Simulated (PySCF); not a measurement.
Be(OMe)2 (C$_{2}$H$_{6}$BeO$_{2}$).

PySCF calculation, ωB97X/def2-TZVP, gas phase; geometry: GFN2-xTB. No frequency check shows the geometry to be a minimum. GFN2-xTB bond lengths at metals and heavier atoms can be off by up to 0.1 Å and shapes distorted, which carries into these values.

Coordinates in Å:

```
Be1      0.0000   -0.0017    0.0124
O2      -1.3833   -0.0052    0.0059
C3      -2.7550    0.0041   -0.0097
H4      -3.1376   -0.8929    0.5072
H5      -3.1382    0.0045   -1.0259
H6      -3.1339    0.9048    0.5069
O7       1.3830   -0.0038    0.0056
C8       2.7548    0.0058   -0.0110
H9       3.1379   -0.8836   -0.5213
H10      3.1380   -0.0074    1.0240
H11      3.1373    0.8927   -0.5076
```

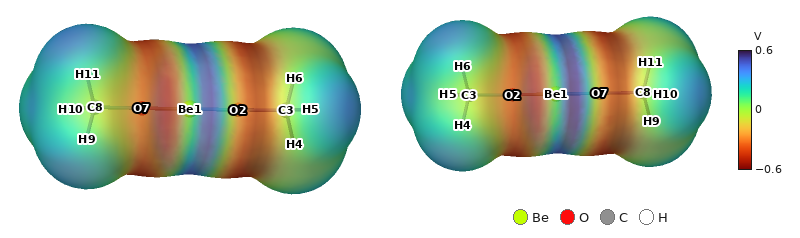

Electrostatic potential on the surface of electron density 0.001 a.u. (back view left, front view right).

Q: Where are the extremes of the potential on the surface?

A: Highest: 0.55 V, 1.8 Å from Be1. Further maxima include 0.39 V, 1.4 Å from H11, and at like points elsewhere. Lowest: −0.51 V, 1.9 Å from O2, and at like points elsewhere. The surface is sampled at points, so like sites can differ by a few per cent and only the strongest of them is named.

Cost of the run: 33 s on 1 thread of Arm Neoverse V1 (shared host), peak memory 0.68 GiB.
